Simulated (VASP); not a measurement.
## BP (F-43m) under a change of volume

How do the elastic response and the band edges of BP follow a change of volume?

Calculated with VASP 6.6.1; LDA; plane waves and PAW (B, P), in the first sound run; inputs show where later runs differ.

### Step 1. The starting structure

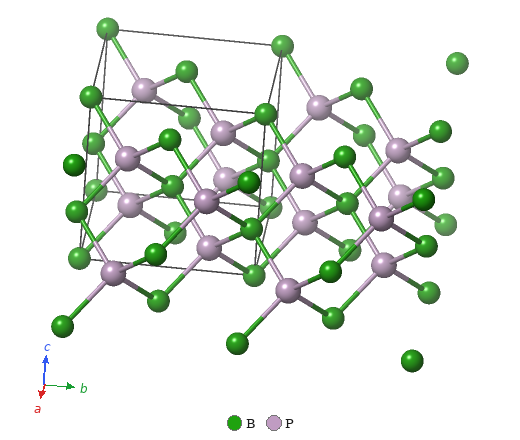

The starting structure, seen slightly off an axis (boron green, phosphorus pink). 2×2×1 cells are drawn. This picture shows the conventional cell, with its axes. Bonds to atoms that aren't drawn are left out. Some periodic images of atoms are drawn too.

Structure file:

```
B P
1.0
     0.00000    2.26900    2.26900
     2.26900    0.00000    2.26900
     2.26900    2.26900    0.00000
B P
1 1
Cartesian
  0.0000 0.0000 0.0000
  1.1345 1.1345 1.1345
```

### Step 2. Relax the crystal, LDA

The series starts from the cell that this level prefers, so that zero strain is near zero stress.

This step took 2 runs in a row; the last is shown.

Level: LDA; plane waves and PAW (B, P).

INCAR reads:

```
SYSTEM = BP
PREC = Accurate
ENCUT = 480
EDIFF = 1E-07
NELM = 120
ISMEAR = 0
SIGMA = 0.02
LREAL = .FALSE.
ALGO = Normal
GGA = CA
NBANDS = 10
LASPH = .TRUE.
LORBIT = 11
LWAVE = .FALSE.
LCHARG = .FALSE.
KPAR = 12
IBRION = 2
NSW = 40
ISIF = 3
EDIFFG = -0.005
POTIM = 0.4
```

POSCAR reads:

```
BP
1.0
    0.0000000000      2.2448005768      2.2448005768
    2.2448005768      0.0000000000      2.2448005768
    2.2448005768      2.2448005768      0.0000000000
B P
1 1
Direct
    0.0000000000      0.0000000000      0.0000000000
    0.2500000000      0.2500000000      0.2500000000
```

KPOINTS reads:

```
Automatic mesh
0
Gamma
11 11 11
0 0 0
```

PAW data sets: B and P (LDA family, release 64).

Command:

```sh
$ mpirun -np 12 vasp_std
```

What it wrote:

```text
[banner, memory and clock lines left out]
running   12 mpi-ranks, on    1 nodes
[...]
|                                                                             |
|           W    W    AA    RRRRR   N    N  II  N    N   GGGG   !!!           |
|           W    W   A  A   R    R  NN   N  II  NN   N  G    G  !!!           |
|           W    W  A    A  R    R  N N  N  II  N N  N  G       !!!           |
|           W WW W  AAAAAA  RRRRR   N  N N  II  N  N N  G  GGG   !            |
|           WW  WW  A    A  R   R   N   NN  II  N   NN  G    G                |
|           W    W  A    A  R    R  N    N  II  N    N   GGGG   !!!           |
|                                                                             |
|     For optimal performance we recommend to set                             |
|       NCORE = 2 up to number-of-cores-per-socket                            |
|     NCORE specifies how many cores store one orbital (NPAR=cpu/NCORE).      |
|     This setting can greatly improve the performance of VASP for DFT.       |
[...]
|     Unfortunately you need to use the default for GW and RPA                |
|     calculations (for HF NCORE is supported but not extensively tested      |
|     yet).                                                                   |
|                                                                             |

 LDA part: xc-table for (Slater(with rela. corr.)+CA(PZ))
 , standard interpolation
 POSCAR, INCAR and KPOINTS ok, starting setup
[...]
entering main loop
       N       E                     dE             d eps       ncg     rms          rms(c)
DAV:   1     0.771284084350E+01    0.77128E+01   -0.39718E+03  1120   0.680E+02
DAV:   2    -0.147837503994E+02   -0.22497E+02   -0.21399E+02  1566   0.111E+02
DAV:   3    -0.152987166902E+02   -0.51497E+00   -0.51420E+00  1370   0.160E+01
DAV:   4    -0.153005216122E+02   -0.18049E-02   -0.18045E-02  1412   0.108E+00
[...]
DAV:  11    -0.143991051354E+02   -0.18618E-05   -0.59788E-06  1404   0.135E-02    0.373E-02
DAV:  12    -0.143991048169E+02    0.31848E-06   -0.19057E-06  1274   0.627E-03    0.890E-03
DAV:  13    -0.143991048240E+02   -0.71290E-08   -0.64782E-08   640   0.170E-03
   1 F= -.14399105E+02 E0= -.14399105E+02  d E =-.143991E+02
[...]
reached required accuracy - stopping structural energy minimisation
```

The job ended after 1.6 s (12 MPI ranks of Intel Xeon 6975P-C (Granite Rapids), shared host; peak memory 1.4 GiB).

The logs omit lines about the potential files and the build; timing stands in the text.

Parts of OUTCAR (step 2):

```text
  Total        0.0006740      0.0006740      0.0006740     -0.0000000      0.0000000      0.0000000
  in kB        0.0477294      0.0477294      0.0477294     -0.0000000      0.0000000      0.0000000
  external PRESSURE =       0.0477294 kB  Pullay stress =       0.0000000 kB

 POSITION                                       TOTAL-FORCE (eV/Angst)
 -----------------------------------------------------------------------------------
      0.00000      0.00000      0.00000        -0.000000     -0.000000     -0.000000
      1.12240      1.12240      1.12240         0.000000      0.000000      0.000000
 -----------------------------------------------------------------------------------
    total drift:                                0.000000      0.000000      0.000000

  FREE ENERGIE OF THE ION-ELECTRON SYSTEM (eV)
  ---------------------------------------------------
  free  energy   TOTEN  =       -14.3991048240 eV

  energy  without entropy=      -14.3991048240  energy(sigma->0) =      -14.39910482

 reached required accuracy - stopping structural energy minimisation

[... 3 further parts left out ...]
[key lines of the parts left out:]
E-fermi :   7.8723
```

Numbers from this step:

| Quantity | Value |
| --- | --- |
| energy(sigma→0) of the program | -14.3991 eV |
| stress, compression positive | xx, yy, zz 0.00, 0.00, 0.00 GPa |
| volume | 22.624 Å³ |
| ionic steps | 1 |

### Step 3. Relax at fixed volume, LDA

One member in full: the volume is scaled by 0.97, and the cell is held.

Level: LDA; plane waves and PAW (B, P).

Changes to INCAR since step 2:

```diff
@@ -15,7 +15,8 @@
 LCHARG = .FALSE.
-KPAR = 12
+KPAR = 3
 IBRION = 2
 NSW = 40
-ISIF = 3
-EDIFFG = -0.005
+ISIF = 2
+EDIFFG = -0.004
 POTIM = 0.4
+MAXMIX = 40
```

POSCAR reads:

```
BP
1.0
    0.0000000000      2.2221242731      2.2221242731
    2.2221242731      0.0000000000      2.2221242731
    2.2221242731      2.2221242731      0.0000000000
B P
1 1
Direct
    0.0000000000      0.0000000000      0.0000000000
    0.2500000000      0.2500000000      0.2500000000
```

KPOINTS is that of step 2.

Command:

```sh
$ mpirun -np 3 vasp_std
```

What it wrote:

```text
[banner, memory and clock lines left out]
running    3 mpi-ranks, on    1 nodes
[...]
LDA part: xc-table for (Slater(with rela. corr.)+CA(PZ))
 , standard interpolation
 POSCAR, INCAR and KPOINTS ok, starting setup
[...]
entering main loop
       N       E                     dE             d eps       ncg     rms          rms(c)
DAV:   1     0.661221455786E+01    0.66122E+01   -0.38575E+03  1120   0.680E+02
DAV:   2    -0.148348634265E+02   -0.21447E+02   -0.20176E+02  1544   0.109E+02
DAV:   3    -0.153631114261E+02   -0.52825E+00   -0.52725E+00  1394   0.158E+01
DAV:   4    -0.153650029843E+02   -0.18916E-02   -0.18913E-02  1394   0.109E+00
[...]
DAV:  11    -0.143871484776E+02   -0.17171E-05   -0.61488E-06  1416   0.136E-02    0.389E-02
DAV:  12    -0.143871482047E+02    0.27287E-06   -0.17762E-06  1272   0.617E-03    0.100E-02
DAV:  13    -0.143871482109E+02   -0.61398E-08   -0.52266E-08   618   0.160E-03
   1 F= -.14387148E+02 E0= -.14387148E+02  d E =-.143871E+02
[...]
reached required accuracy - stopping structural energy minimisation
```

The job ended after 2.6 s (3 MPI ranks; peak memory 0.34 GiB).

From OUTCAR (step 3):

```text
  Total        0.7753378      0.7753378      0.7753378     -0.0000000      0.0000000     -0.0000000
  in kB       56.6065249     56.6065249     56.6065249     -0.0000000      0.0000000     -0.0000000
  external PRESSURE =      56.6065249 kB  Pullay stress =       0.0000000 kB

 POSITION                                       TOTAL-FORCE (eV/Angst)
 -----------------------------------------------------------------------------------
      0.00000      0.00000      0.00000        -0.000000     -0.000000     -0.000000
      1.11106      1.11106      1.11106         0.000000      0.000000      0.000000
 -----------------------------------------------------------------------------------
    total drift:                               -0.000000     -0.000000      0.000000

  FREE ENERGIE OF THE ION-ELECTRON SYSTEM (eV)
  ---------------------------------------------------
  free  energy   TOTEN  =       -14.3871482109 eV

  energy  without entropy=      -14.3871482109  energy(sigma->0) =      -14.38714821

[... 2 parts as in an earlier step ...]

[... 2 further parts left out ...]
[key lines of the parts left out:]
E-fermi :   8.3219
```

Numbers from this step:

| Property | Result |
| --- | --- |
| energy(sigma→0) of the program | -14.3871 eV |
| stress, compression positive | xx, yy, zz 5.66, 5.66, 5.66 GPa |
| ionic steps | 1 |

### Step 4. Band edges, TB-mBJ with spin-orbit coupling

Short lines in KPOINTS_OPT sample the zone centre along and across the axis, for masses, and the other valleys.

Level: TB-mBJ, spin-orbit coupling; plane waves and PAW (B, P).

INCAR reads:

```
SYSTEM = BP
PREC = Accurate
ENCUT = 480
EDIFF = 1E-06
NELM = 150
ISMEAR = 0
SIGMA = 0.02
LREAL = .FALSE.
ALGO = Normal
METAGGA = MBJ
LASPH = .TRUE.
LNONCOLLINEAR = .TRUE.
MAGMOM = 0 0 0 0 0 0
NBANDS = 18
GGA_COMPAT = .FALSE.
LSORBIT = .TRUE.
LWAVE = .FALSE.
LCHARG = .FALSE.
KPAR = 3
```

POSCAR is that of step 3.

KPOINTS reads:

```
Automatic mesh
0
Gamma
9 9 9
0 0 0
```

KPOINTS_OPT reads:

```
Line mode
6
Line-mode
Reciprocal
  0.00000000   0.00000000   0.00000000
  0.01768310   0.01768310   0.00000000

  0.00000000   0.00000000   0.00000000
 -0.00000000  -0.01768310  -0.01768310

  0.31000000   0.31000000   0.00000000
  0.50000000   0.50000000   0.00000000

  0.00000000   0.31000000   0.31000000
  0.00000000   0.50000000   0.50000000

  0.45000000   0.45000000   0.45000000
  0.50000000   0.50000000   0.50000000

  0.45000000   0.00000000   0.00000000
  0.50000000   0.00000000   0.00000000

  0.42500000   0.42500000   0.00000000
  0.42500000   0.44268310   0.01768310

  0.50000000   0.50000000   0.50000000
  0.48749616   0.51250384   0.50000000
```

Command:

```sh
$ mpirun -np 3 vasp_ncl
```

What it wrote:

```text
[banner, memory and clock lines left out]
running    3 mpi-ranks, on    1 nodes
[...]
|                                                                             |
|               ----> ADVICE to this user running VASP <----                  |
|                                                                             |
|     You enforced a specific xc type in the INCAR file but a different       |
|     [... a line on the potential file left out ...]
|     I HOPE YOU KNOW WHAT YOU ARE DOING!                                     |
|                                                                             |

 LDA part: xc-table for (None), standard interpolation
 POSCAR, INCAR and KPOINTS ok, starting setup
[...]
entering main loop
       N       E                     dE             d eps       ncg     rms          rms(c)
DAV:   1     0.812146250407E+01    0.81215E+01   -0.33546E+03  1980   0.761E+02
DAV:   2    -0.175233725059E+02   -0.25645E+02   -0.23573E+02  2794   0.142E+02
DAV:   3    -0.184840141681E+02   -0.96064E+00   -0.95234E+00  2438   0.229E+01
DAV:   4    -0.184878691362E+02   -0.38550E-02   -0.38534E-02  2444   0.173E+00
[...]
DAV:  28    -0.155637358328E+02   -0.24995E-05   -0.31356E-12  1026   0.141E-05    0.370E-05
DAV:  29    -0.155637395904E+02   -0.37575E-05   -0.20622E-12  1026   0.149E-05    0.708E-06
DAV:  30    -0.155637397369E+02   -0.14653E-06   -0.19036E-12  1026   0.911E-06
   1 F= -.15563740E+02 E0= -.15563740E+02  d E =-.116348E-26  mag=     0.0000    -0.0000     0.0000
 Start KPOINTS_OPT (optional k-point list driver)
k-point batch [1-48\48]
       N       E                     dE             ncg
DAV:   1     0.225790796902E+04   -0.83576E+04     1728
DAV:   2     0.839238757562E+03   -0.14187E+04     2380
DAV:   3     0.787734965424E+03   -0.51504E+02     2232
DAV:   4     0.787495682231E+03   -0.23928E+00     2146
DAV:   5     0.787493971830E+03   -0.17104E-02     2154
DAV:   6     0.787493952098E+03   -0.19732E-04     2088
DAV:   7     0.787493951821E+03   -0.27731E-06     1788
```

Run time: 40 s. Hardware: 3 MPI ranks; peak memory 0.7 GiB.

From OUTCAR (step 4):

```text
  LATTYP: Found a face centered cubic cell.
 ALAT       =     4.4442485462

 Subroutine GETGRP returns: Found 24 space group operations
 (whereof 24 operations were pure point group operations)

The static configuration has the point symmetry T_d .

 Found     55 irreducible k-points:

   k-points           NKPTS =     55   k-points in BZ     NKDIM =     55   number of bands    NBANDS=     18

   dimension x,y,z NGX =    24 NGY =   24 NGZ =   24
   dimension x,y,z NGXF=    48 NGYF=   48 NGZF=   48

   ENCUT  =  480.0 eV  35.28 Ry    5.94 a.u.   5.61  5.61  5.61*2*pi/ulx,y,z

   NELECT =       8.0000    total number of electrons

 E-fermi :   8.0721

 k-point     1 :       0.0000    0.0000    0.0000
  band No.  band energies     occupation
    ...
      4       7.8873      1.00000
      5       7.9284      1.00000
      6       7.9284      1.00000
      7       7.9284      1.00000
      8       7.9284      1.00000
      9      12.2601      0.00000
     10      12.2601      0.00000
     11      12.3038      0.00000
     12      12.3038      0.00000
     13      12.3038      0.00000
    ...

 k-point     2 :       0.1111    0.0000    0.0000
  band No.  band energies     occupation
    ...
      4       6.4349      1.00000
      5       7.5720      1.00000
      6       7.5720      1.00000
      7       7.5995      1.00000
      8       7.5995      1.00000
      9      12.7480      0.00000
     10      12.7480      0.00000
     11      12.7826      0.00000
     12      12.7826      0.00000
     13      12.7964      0.00000
    ...

  Total        3.5287776      3.5287776      3.5287776      0.0000000      0.0000000      0.0000000
  in kB      257.6320204    257.6320204    257.6320204      0.0000000      0.0000000      0.0000000
  external PRESSURE =     257.6320204 kB  Pullay stress =       0.0000000 kB

 POSITION                                       TOTAL-FORCE (eV/Angst)
 -----------------------------------------------------------------------------------
      0.00000      0.00000      0.00000        -0.000000      0.000000      0.000000
      1.11106      1.11106      1.11106         0.000000     -0.000000     -0.000000
 -----------------------------------------------------------------------------------
    total drift:                                0.000000      0.000000      0.000000

  FREE ENERGIE OF THE ION-ELECTRON SYSTEM (eV)
  ---------------------------------------------------
  free  energy   TOTEN  =       -15.5637397369 eV

  energy  without entropy=      -15.5637397369  energy(sigma->0) =      -15.56373974

 Spin-Orbit-Coupling matrix elements
 Ion:    1  E_soc:     -0.0000036
 Ion:    2  E_soc:     -0.0008172

[... 1 part as in an earlier step ...]

[... 7 further parts left out ...]
```

(Continued in part 2 of 2.)

[Lines on the potential files, build, host, timing and source positions are cut from VASP's logs without a mark.]

[Logs are printed without paths, hosts, clocks, repeated set-up lines and the standing remarks that a program may print on its own settings, such as how far it seeks lower states.]

[Hosts, paths, dates, database ids (printed as entryN), source tags and the programs' standing remarks are cut or masked in the printed files.]

[In band tables of VASP the shares of atoms and orbitals are scaled to a sum of 1 inside the atoms' spheres.]
